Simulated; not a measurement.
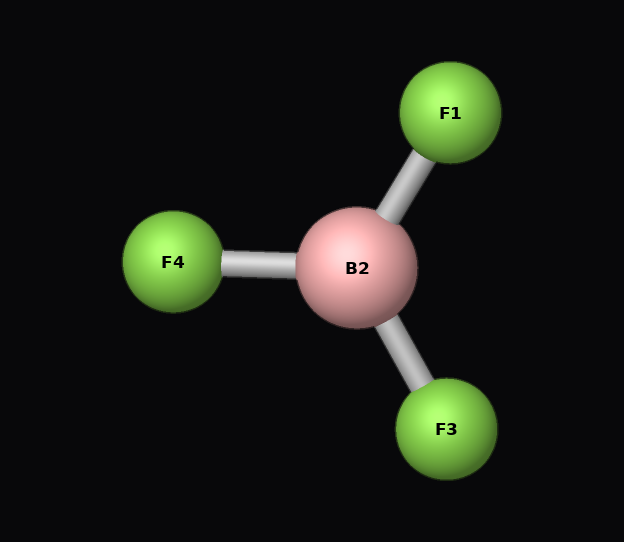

The questions are on Mulliken charges. The computed structure is the end point of a PBE0-D4/def2-TZVP optimisation. No frequency run is at hand to confirm it as a minimum. Properties computed with RKS PBE0-D4/def2-TZVP.

Give the Mulliken charges atom by atom.

```json
{"atom": "F1", "value (e)": "−0.22"}
{"atom": "B2", "value (e)": "0.65"}
{"atom": "F3", "value (e)": "−0.22"}
{"atom": "F4", "value (e)": "−0.22"}
```

Mulliken values depend strongly on the basis set and can even reverse the polarity of a bond.

The PBE0-D4/def2-TZVP relaxation behind this (4 atoms in its input) took 1.1 s (wall time) on 4 threads of AMD EPYC 9R45. The host was shared with other jobs. The program was a development build.
